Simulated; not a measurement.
# Layer-resolved density of states of Ta(211)

The density of states of Ta(211), projected onto the atoms of each layer (PBE, 20 × 14 k-points in the plane). Symbols along the top name the layers, the dashed line is the Fermi level. The brightest or darkest 1 % of values share one colour.

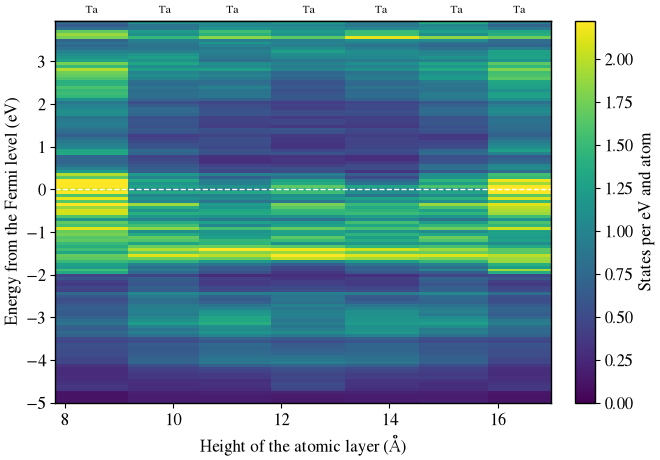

Within 1 eV of the Fermi level the lowest layer holds 1.67 states per eV and atom, the topmost 1.58 and the middle one 1.03. Spin–orbit coupling is left out.

Values given without a source come from calculations.

Run time: 4.3 min on 2 threads of Arm Neoverse N1, shared host (SCF and DOS, PBE, Ta, 7 atoms, k-mesh 20×14×1, cutoff 420 eV).
